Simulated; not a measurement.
# Run report: Al2In2Sb3, geometry relaxation (part 1 of 3)

- system: Al2In2Sb3 (14 atoms in the cell)
- method: DFT PBE, scalar-relativistic, plane waves, PAW, no spin polarisation

The structure was built on a prototype by a generator; it need not be a known phase. It belongs to a series of runs on one base structure; here: 2 of 8 Sb atoms taken out at random, relaxed further on a centred mesh. Figures and captions count atoms from 1; the log counts them from 0 in places.

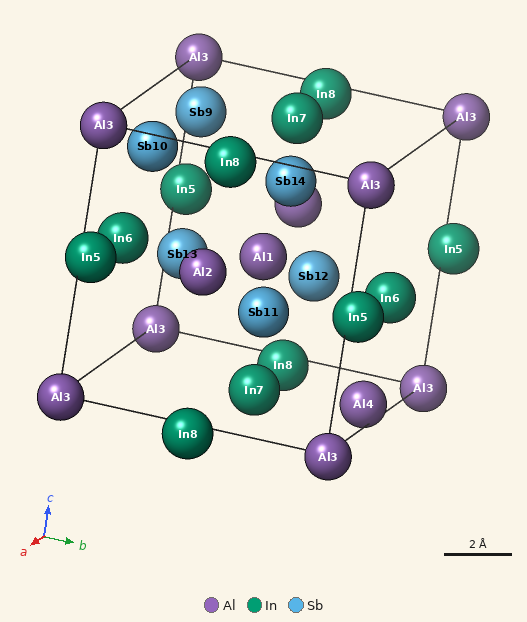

Figure 1. The input geometry (spheres-only view of the reduced cell, seen slightly off an axis; atoms are numbered from 1 in the order of the input). An atom can appear more than once, as a periodic image.

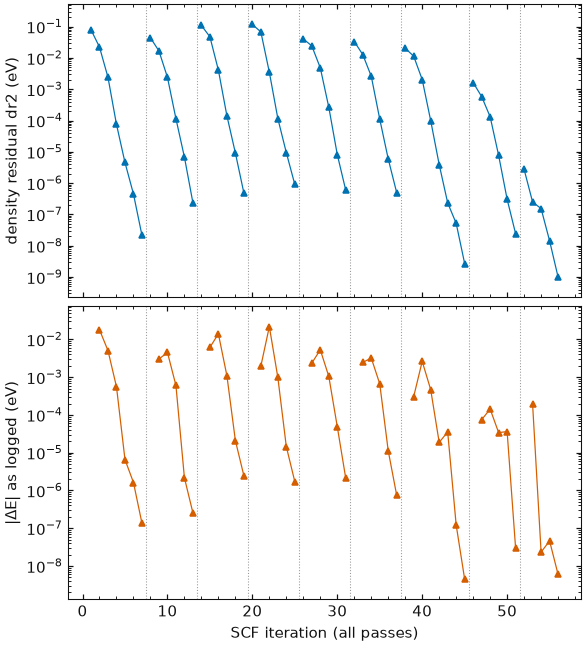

Figure 2. Convergence of the self-consistent field: density residual dr2 and size of the energy change against the SCF iteration. The dotted lines part the SCF passes of the relaxation: geometry steps, rejected trials and re-solves on a re-selected basis. The 9 passes take 5 to 8 iterations each, 56 in all.

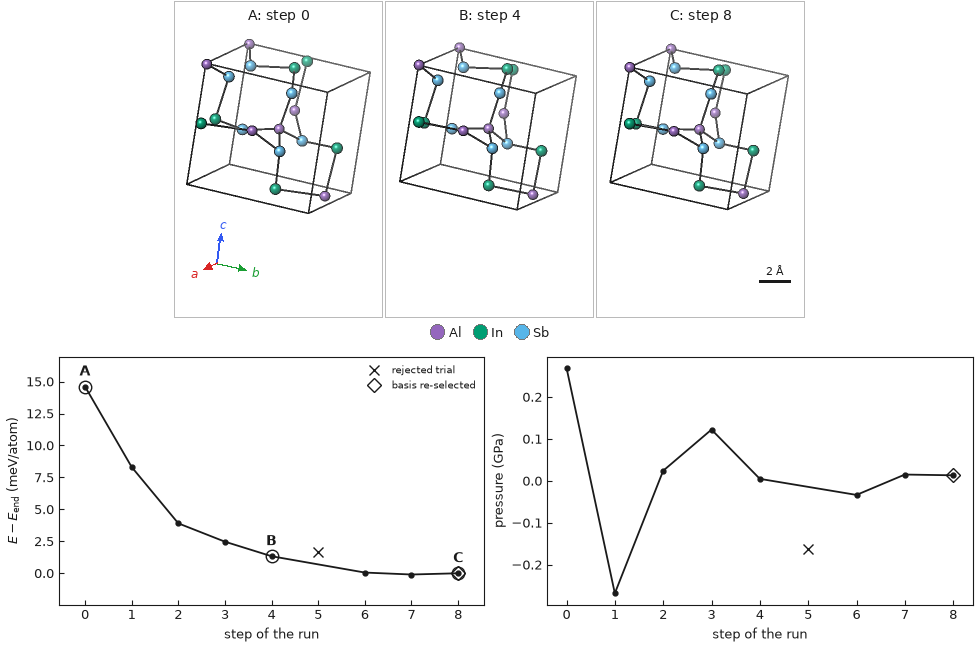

Figure 3. Frames of the relaxation (ball-and-stick view of the reduced cell, seen slightly off an axis) above the curves, on which the letters mark them (the first geometry is step 0 here and step 1 in the log).

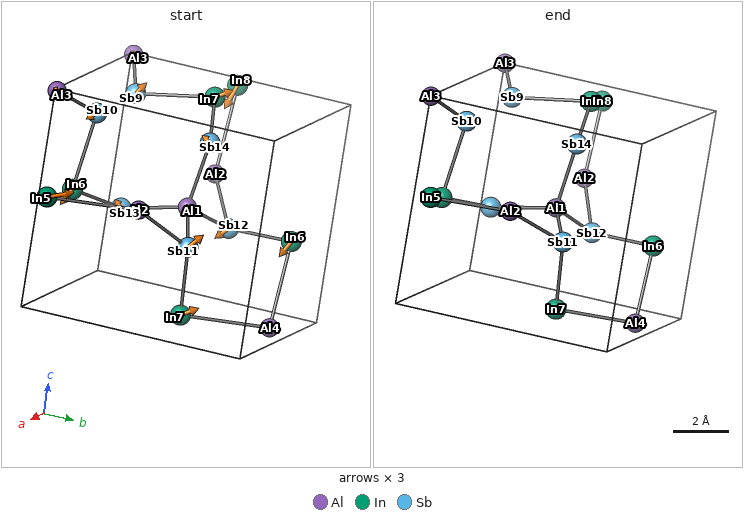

Figure 4. Before (left) and after (right) the relaxation, at one scale (ball-and-stick view of the reduced cell, seen slightly off an axis). The orange arrows give the displacements (without the part carried along by the change of the cell), magnified 3 times. The largest moves relative to the cell, 0.35 Å, are those of In5 and In8. Largest moves by element: In 0.35 Å, Sb 0.26 Å, Al 0.07 Å. The drawn cell changes as follows: a 8.228 → 8.549 Å (+3.9 %), b 8.367 → 8.086 Å (−3.4 %), c 8.370 → 8.029 Å (−4.1 %), α 91.8° → 90.3°, β 116.3° → 116.0°; the volume changes by −2.5 %. Distances before and after: Al2–In8 3.433 → 2.976 Å, Al2–In5 3.429 → 2.992 Å, Al4–In6 3.324 → 2.977 Å, Al4–In7 3.322 → 2.986 Å. Among the angles that change: In7–Sb14–In8 118.6° → 133.8°, Sb11–Al1–Sb14 102.1° → 92.7°, Al1–Sb11–In7 93.8° → 85.4°. The space group (tolerance 0.01 Å) goes from C2 (No. 5) to P1 (No. 1). Over 7 geometry steps the energy falls by 14.7 meV per atom. The largest force component goes from 0.18 to 0.03 eV/Å. The pressure goes from 0.27 to 0.01 GPa. The line search rejected the trial step at point 5 (counted from 0) and went back. A last SCF at the same geometry on a re-selected plane-wave basis shifts the energy by +0.1 meV per atom. (Atoms are counted from 1 in the order of the input.)

The input that produced these results follows, with the program's output.

### The input
```yaml
crystal:
  lattice:
    - [0.3946821981, 8.2188563916, 0.0014992452]
    - [-9.0176197795, -0.3946821981, 0.0007558625]
    - [4.3109332647, -3.9110248867, 6.0107680473]
  atoms:
    - { symbol: Al, position: [0.0057902366, 0.5047602063, 0.0122901975] }
    - { symbol: Al, position: [0.4496335575, 0.448589585, 0.8995464139] }
    - { symbol: Al, position: [0.0070465197, 0.0060417742, 0.0147642888] }
    - { symbol: Al, position: [0.4522305263, 0.9512034008, 0.9045200091] }
    - { symbol: In, position: [0.4650401671, 0.4950351891, 0.5232181354] }
    - { symbol: In, position: [0.0795574511, 0.5367721028, 0.5388646378] }
    - { symbol: In, position: [0.458537791, 0.9992526942, 0.5382250963] }
    - { symbol: In, position: [0.0574662136, 0.0254052019, 0.5228847452] }
    - { symbol: Sb, position: [0.3896137813, 0.10983957, 0.242199041] }
    - { symbol: Sb, position: [0.8520911402, 0.1301289889, 0.2425360762] }
    - { symbol: Sb, position: [0.3894843605, 0.6154849604, 0.2392463832] }
    - { symbol: Sb, position: [0.8491956289, 0.6211293968, 0.2394470252] }
    - { symbol: Sb, position: [0.8901403568, 0.6375860089, 0.7763426222] }
    - { symbol: Sb, position: [0.8853446871, 0.1359798171, 0.7760834055] }
  symmetry: { detect: false }
basis:
  ecutwfc: 420
kpoints:
  mp_grid: { grid: [3, 3, 4] }
hamiltonian:
  xc: pbe
scf:
  occupations: { method: gaussian, width: 0.1 }
  lower_state_search: "off"
output:
  forces: true
  stress: true
  eigenvalues: true
relax:
  adjacent_minimum: "off"
  f_tol: 0.04
  max_steps: 25
  cell: { stress_tol: 0.3 }
```

Launch command:
```bash
dft run input.yaml --threads 4 --pin off --max-ram 9216MiB --backend cpu --events-out ev --progress --plain --runs-dir out
```

### The program's output
```
Engine: dft, aarch64-unknown-linux-gnu
Pseudopotentials: kind: paw
Pseudopotential: Al, paw, valence charge 3, recommended cutoff 420 eV (normal), Al.paw
Pseudopotential: In, paw, valence charge 13, recommended cutoff 420 eV (normal), In.paw
Pseudopotential: Sb, paw, valence charge 15, recommended cutoff 420 eV (normal), Sb.paw
Functional definition: PBE
  parameter kappa = 0.804
  parameter beta = 0.06672455060314922
  exchange = pbe_x(kappa = kappa, mu = beta*pi^2/3)
  correlation = pbe_c(beta = beta)
Crystal: 14 atoms, lattice volume = 444.632 Å³
Basis set: ecut = 420 eV, 8685 PW (Γ), exchange–correlation on 120×128×120 points (8 copies of the dense FFT grid, shifted against one another)
Bands: 93, of which v1, the nominal top of the filled ones, is band 77 counted from 1 (76 counted from 0)
Symmetry: 1 space group operations
k-points: 19 of 36 (time reversal used)
Non-local potential: Al, projectors of the file, l = 0: 2, l = 1: 2, l = 2: 1
Non-local potential: In, projectors of the file, l = 0: 2, l = 1: 2, l = 2: 2, l = 3: 2
Non-local potential: Sb, projectors of the file, l = 0: 2, l = 1: 2, l = 2: 2, l = 3: 2
PAW form: soft (Blöchl's): semilocal exchange-correlation on the pseudo side does not see the compensation charge
PAW one-centre angular grid: Al, 110 points (default); XC on 64 Gauss nodes
PAW one-centre angular grid: In, 590 points (default); XC on 64 Gauss nodes
PAW one-centre angular grid: Sb, 590 points (default); XC on 64 Gauss nodes
Initial density: superposition of atomic densities (neutral atoms: chi_scale 0, normalization atom), corrected by the library's trained network
Initial wavefunctions: pseudopotential atomic-orbital guess
Functional: x = pbe(κ = 0.804, μ = 0.2195149727645171), c = pbe(β = 0.06672455060314922)
SCF iter   1: F=—  HF=-63446.409647 eV  |F-HF|=—  |Δ(HF+E_count)|=         —  Δρ=2.21e-3  dr2=7.91e-2  ethr=1.77e-3  ⟨swp⟩=7.4  Hψ=7161  notcnv=0  defer=18
preconditioner: auto → LDOS  [metal: Δε(μ)=0.030 eV  Ē_g=11.074 eV  σ=0.100 eV  W_gap=0.16  n_scr=86 (ndim 8)  ℏωp=17.1 eV  f_vac=0.015  D(μ)=5.11/eV (n_scr^D=20)  β→1.0]
SCF iter   2: F=—  HF=-63446.391662 eV  |F-HF|=—  |Δ(HF+E_count)|=   1.80e-2  Δρ=1.59e-3  dr2=2.22e-2  ethr=5.13e-5  ⟨swp⟩=2.0  Hψ=3014  notcnv=0  defer=96
SCF iter   3: F=—  HF=-63446.386609 eV  |F-HF|=—  |Δ(HF+E_count)|=   5.05e-3  Δρ=5.29e-4  dr2=2.39e-3  ethr=1.44e-5  ⟨swp⟩=2.6  Hψ=2692  notcnv=0  defer=96
SCF iter   4: F=—  HF=-63446.386052 eV  |F-HF|=—  |Δ(HF+E_count)|=   5.57e-4  Δρ=9.92e-5  dr2=7.51e-5  ethr=1.55e-6  ⟨swp⟩=2.0  Hψ=2712  notcnv=0  defer=96
SCF iter   5: F=—  HF=-63446.386058 eV  |F-HF|=—  |Δ(HF+E_count)|=   6.59e-6  Δρ=2.78e-5  dr2=4.58e-6  ethr=4.88e-8  ⟨swp⟩=2.0  Hψ=3049  notcnv=0  defer=96
SCF iter   6: F=—  HF=-63446.386060 eV  |F-HF|=—  |Δ(HF+E_count)|=   1.62e-6  Δρ=9.54e-6  dr2=4.49e-7  ethr=2.97e-9  ⟨swp⟩=2.0  Hψ=3052  notcnv=0  defer=96
SCF iter   7: F=-63446.386060 eV  HF=-63446.386060 eV  |F-HF|=2.66e-8  |Δ(HF+E_count)|=   1.35e-7  Δρ=2.35e-6  dr2=2.15e-8  ethr=6.49e-11  ⟨swp⟩=13.3  Hψ=8840  notcnv=0
SCF 1 converged in 7 iterations: F = -63446.386060 eV  dr2 = 2.15e-8
  greatest PAW one-centre occupation: 0.995 electrons in one spin orbital (limit 2), on the Sb atom at site 12 (counted from 0), in its partial waves of l = 2
relax step   1: F+E_penalty+E_count = -63446.38606008 eV  Δ(F+E_penalty+E_count) = +0.000e0 eV  max|allowed force component| = 1.810e-1 eV/Å  Δτ_max = 0.0000 Å  P = +0.270 GPa  Ω = 444.632 Å³  (7 SCF iters, dr2 threshold 1.00e-7 eV, accepted)
Crystal: 14 atoms, lattice volume = 445.604 Å³
Basis set: ecut = 420 eV, 8687 PW (Γ), exchange–correlation on 120×128×120 points (8 copies of the dense FFT grid, shifted against one another)
Initial density: handed on by an earlier stage of this run
Initial wavefunctions: those handed on with the density
iter 1 solved again at ethr=2.79e-5 eV; its pass at ethr=3.10e-3 eV (dr2=4.30e-2 eV) is discarded
SCF iter   1: F=—  HF=-63446.482341 eV  |F-HF|=—  |Δ(HF+E_count)|=         —  Δρ=3.33e-3  dr2=4.39e-2  ethr=2.79e-5  ⟨swp⟩=3.1  Hψ=9401  notcnv=0
preconditioner: auto → LDOS  [metal: Δε(μ)=0.021 eV  Ē_g=11.059 eV  σ=0.100 eV  W_gap=0.12  n_scr=82 (ndim 8)  ℏωp=17.1 eV  f_vac=0.017  D(μ)=4.90/eV (n_scr^D=16)  β→1.0]
SCF iter   2: F=—  HF=-63446.479330 eV  |F-HF|=—  |Δ(HF+E_count)|=   3.01e-3  Δρ=1.55e-3  dr2=1.67e-2  ethr=2.79e-5  ⟨swp⟩=2.0  Hψ=2676  notcnv=0  defer=1
SCF iter   3: F=—  HF=-63446.474802 eV  |F-HF|=—  |Δ(HF+E_count)|=   4.53e-3  Δρ=5.31e-4  dr2=2.41e-3  ethr=1.09e-5  ⟨swp⟩=2.0  Hψ=2653  notcnv=0  defer=1
SCF iter   4: F=—  HF=-63446.474197 eV  |F-HF|=—  |Δ(HF+E_count)|=   6.05e-4  Δρ=1.27e-4  dr2=1.15e-4  ethr=1.56e-6  ⟨swp⟩=2.0  Hψ=2647  notcnv=0  defer=1
SCF iter   5: F=—  HF=-63446.474199 eV  |F-HF|=—  |Δ(HF+E_count)|=   2.16e-6  Δρ=3.12e-5  dr2=6.79e-6  ethr=7.49e-8  ⟨swp⟩=2.0  Hψ=2658  notcnv=0  defer=1
SCF iter   6: F=-63446.474200 eV  HF=-63446.474199 eV  |F-HF|=7.29e-8  |Δ(HF+E_count)|=   2.55e-7  Δρ=7.38e-6  dr2=2.36e-7  ethr=9.09e-10  ⟨swp⟩=9.7  Hψ=8475  notcnv=0
SCF 2 converged in 6 iterations: F = -63446.474200 eV  dr2 = 2.36e-7
  greatest PAW one-centre occupation: 0.995 electrons in one spin orbital (limit 2), on the Sb atom at site 13 (counted from 0), in its partial waves of l = 2
relax step   2: F+E_penalty+E_count = -63446.47419953 eV  Δ(F+E_penalty+E_count) = -8.814e-2 eV  max|allowed force component| = 1.133e-1 eV/Å  Δτ_max = 0.0834 Å  P = -0.268 GPa  Ω = 445.604 Å³  energy of the carried Pulay correction = -1.882e-4 eV  (6 SCF iters, dr2 threshold 1.40e-6 eV, accepted)
Crystal: 14 atoms, lattice volume = 435.608 Å³
Basis set: ecut = 420 eV, 8503 PW (Γ), exchange–correlation on 120×128×120 points (8 copies of the dense FFT grid, shifted against one another)
iter 1 solved again at ethr=6.81e-5 eV; its pass at ethr=3.10e-3 eV (dr2=1.05e-1 eV) is discarded
SCF iter   1: F=—  HF=-63446.557168 eV  |F-HF|=—  |Δ(HF+E_count)|=         —  Δρ=5.14e-3  dr2=1.09e-1  ethr=6.81e-5  ⟨swp⟩=2.5  Hψ=8874  notcnv=0
preconditioner: auto → LDOS  [metal: Δε(μ)=0.007 eV  Ē_g=11.076 eV  σ=0.100 eV  W_gap=0.04  n_scr=84 (ndim 8)  ℏωp=17.2 eV  f_vac=0.016  D(μ)=4.84/eV (n_scr^D=16)  β→1.0]
SCF iter   2: F=—  HF=-63446.551011 eV  |F-HF|=—  |Δ(HF+E_count)|=   6.16e-3  Δρ=2.66e-3  dr2=4.74e-2  ethr=6.81e-5  ⟨swp⟩=2.1  Hψ=2965  notcnv=0
SCF iter   3: F=—  HF=-63446.537000 eV  |F-HF|=—  |Δ(HF+E_count)|=   1.40e-2  Δρ=7.60e-4  dr2=4.07e-3  ethr=3.08e-5  ⟨swp⟩=2.0  Hψ=2678  notcnv=0
SCF iter   4: F=—  HF=-63446.535896 eV  |F-HF|=—  |Δ(HF+E_count)|=   1.10e-3  Δρ=1.56e-4  dr2=1.43e-4  ethr=2.64e-6  ⟨swp⟩=2.0  Hψ=2690  notcnv=0
SCF iter   5: F=—  HF=-63446.535917 eV  |F-HF|=—  |Δ(HF+E_count)|=   2.10e-5  Δρ=4.21e-5  dr2=9.21e-6  ethr=9.26e-8  ⟨swp⟩=2.1  Hψ=2663  notcnv=0
SCF iter   6: F=-63446.535919 eV  HF=-63446.535919 eV  |F-HF|=7.19e-8  |Δ(HF+E_count)|=   2.46e-6  Δρ=9.46e-6  dr2=4.87e-7  ethr=5.21e-10  ⟨swp⟩=7.9  Hψ=10051  notcnv=0
SCF 3 converged in 6 iterations: F = -63446.535919 eV  dr2 = 4.87e-7
  greatest PAW one-centre occupation: 0.996 electrons in one spin orbital (limit 2), on the Sb atom at site 13 (counted from 0), in its partial waves of l = 2
relax step   3: F+E_penalty+E_count = -63446.53591896 eV  Δ(F+E_penalty+E_count) = -6.172e-2 eV  max|allowed force component| = 1.258e-1 eV/Å  Δτ_max = 0.1399 Å  P = +0.024 GPa  Ω = 435.608 Å³  energy of the carried Pulay correction = +1.768e-3 eV  (6 SCF iters, dr2 threshold 8.03e-7 eV, accepted)
Crystal: 14 atoms, lattice volume = 431.808 Å³
Basis set: ecut = 420 eV, 8457 PW (Γ), exchange–correlation on 120×128×120 points (8 copies of the dense FFT grid, shifted against one another)
iter 1 solved again at ethr=7.53e-5 eV; its pass at ethr=3.10e-3 eV (dr2=1.16e-1 eV) is discarded
SCF iter   1: F=—  HF=-63446.580695 eV  |F-HF|=—  |Δ(HF+E_count)|=         —  Δρ=5.88e-3  dr2=1.17e-1  ethr=7.53e-5  ⟨swp⟩=2.1  Hψ=9966  notcnv=0
preconditioner: auto → LDOS  [metal: Δε(μ)=0.022 eV  Ē_g=11.066 eV  σ=0.100 eV  W_gap=0.12  n_scr=84 (ndim 8)  ℏωp=17.3 eV  f_vac=0.017  D(μ)=3.29/eV (n_scr^D=14)  β→1.0]
SCF iter   2: F=—  HF=-63446.578731 eV  |F-HF|=—  |Δ(HF+E_count)|=   1.96e-3  Δρ=3.10e-3  dr2=6.79e-2  ethr=7.53e-5  ⟨swp⟩=2.3  Hψ=2980  notcnv=0
SCF iter   3: F=—  HF=-63446.556977 eV  |F-HF|=—  |Δ(HF+E_count)|=   2.18e-2  Δρ=7.51e-4  dr2=3.49e-3  ethr=4.41e-5  ⟨swp⟩=2.0  Hψ=2739  notcnv=0
SCF iter   4: F=—  HF=-63446.555992 eV  |F-HF|=—  |Δ(HF+E_count)|=   9.86e-4  Δρ=1.30e-4  dr2=1.16e-4  ethr=2.27e-6  ⟨swp⟩=2.0  Hψ=3026  notcnv=0
SCF iter   5: F=—  HF=-63446.556006 eV  |F-HF|=—  |Δ(HF+E_count)|=   1.44e-5  Δρ=3.84e-5  dr2=9.40e-6  ethr=7.56e-8  ⟨swp⟩=2.1  Hψ=3060  notcnv=0
SCF iter   6: F=-63446.556007 eV  HF=-63446.556008 eV  |F-HF|=2.71e-7  |Δ(HF+E_count)|=   1.71e-6  Δρ=1.25e-5  dr2=9.06e-7  ethr=6.42e-10  ⟨swp⟩=8.9  Hψ=8413  notcnv=0
SCF 4 converged in 6 iterations: F = -63446.556007 eV  dr2 = 9.06e-7
  greatest PAW one-centre occupation: 0.996 electrons in one spin orbital (limit 2), on the Sb atom at site 12 (counted from 0), in its partial waves of l = 2
```

Cost: the PBE cell relaxation behind this (14 atoms in its input) took 4.7 min on 4 threads of Arm Neoverse V2, with a peak memory of 1.6 GiB. The host was shared with other jobs. The program was a development build.
